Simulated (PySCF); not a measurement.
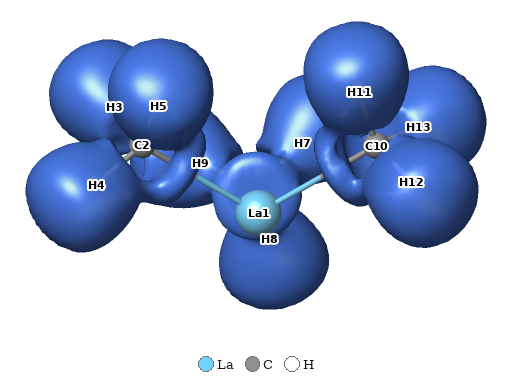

*C3H9La (La(CH3)3). Isosurface of the ELF at 0.75 (blue), seen from one side. Core shells and regions of very low density are left out.*

Core potentials replace the inner electrons of La.

Theory: PySCF, RKS PBE0, La lcecp-1-SVP with ECP46, C def2-SVP, H def2-SVP; non-relativistic Hamiltonian with scalar-relativistic core potentials where named; density fitting.

| atom | x (Å) | y (Å) | z (Å) |
| --- | --- | --- | --- |
| La | 0.0000 | 0.0000 | 0.8929 |
| C | 2.3056 | 0.0011 | -0.0410 |
| H | 2.4028 | 0.7748 | -0.8280 |
| H | 3.0982 | 0.2164 | 0.7042 |
| H | 2.5707 | -0.9650 | -0.5132 |
| C | -1.1537 | 1.9961 | -0.0410 |
| H | -1.8724 | 1.6934 | -0.8280 |
| H | -1.7365 | 2.5749 | 0.7042 |
| H | -0.4496 | 2.7088 | -0.5132 |
| C | -1.1518 | -1.9972 | -0.0410 |
| H | -0.5304 | -2.4683 | -0.8280 |
| H | -1.3617 | -2.7913 | 0.7042 |
| H | -2.1210 | -1.7438 | -0.5132 |

Question: What do the ELF domains correspond to?

Answer: The ELF exceeds this value in three joined regions spread over several atoms (C, H), in which their bonds and any lone pairs are merged. Along the contacts the grid gives the following. C–La (2.49 Å): the ELF peaks at about 0.95 in the valence shell of C, 0.7 Å from its nucleus, and drops to about 0.40 between the two atoms. C–H (1.11 Å): the ELF climbs to about 1 towards the hydrogen, as it does in any bond to H; an ordinary covalent bond to hydrogen.

Run time: the PySCF run behind this (13 atoms in its input) took 24 s (wall time) on 2 threads of Arm Neoverse V2. The host was shared with other jobs.
